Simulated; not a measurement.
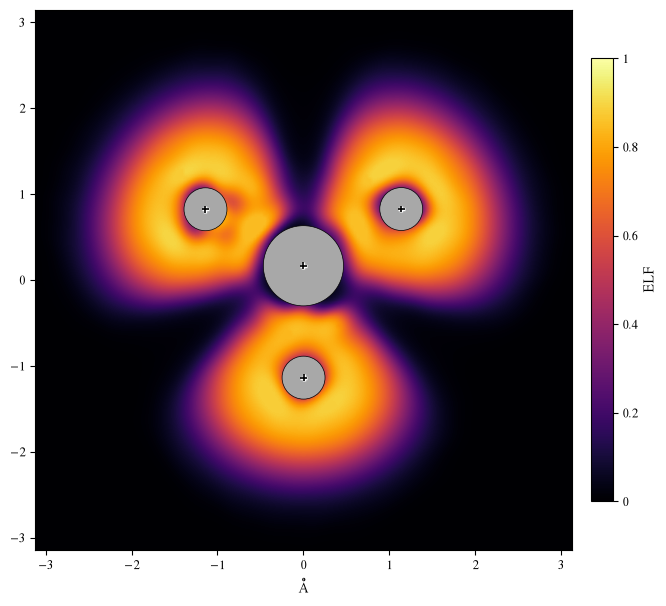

The electron localisation function on a plane through atoms (crosses mark nuclei in the plane; grey discs cover the cores).

Theory: RKS PBE0-D4/def2-TZVPP.

Candidates:
A. F$_{2}$H$_{4}$OSi$_{2}$ (SMILES F[SiH](F)O[SiH3])
B. CH$_{5}$BOZn (SMILES C[BH][Zn][OH])
C. BF$_{3}$H$_{2}$Se

Which candidate gave the map?

Candidate C: BF$_{3}$H$_{2}$Se on the plane of atoms F1, B2 and F4, which holds F and B. B–F (1.32 Å): the ELF peaks at about 0.85 between the atoms, as expected for a shared but strongly polarised pair.

Timing: 3 timed runs behind this (PBE0-D4/def2-TZVPP single point) took 1.4 to 2.6 s of wall time each, on 4 threads of Intel Xeon Platinum 8375C or Intel Xeon Platinum 8488C. Shared hosts; development build.
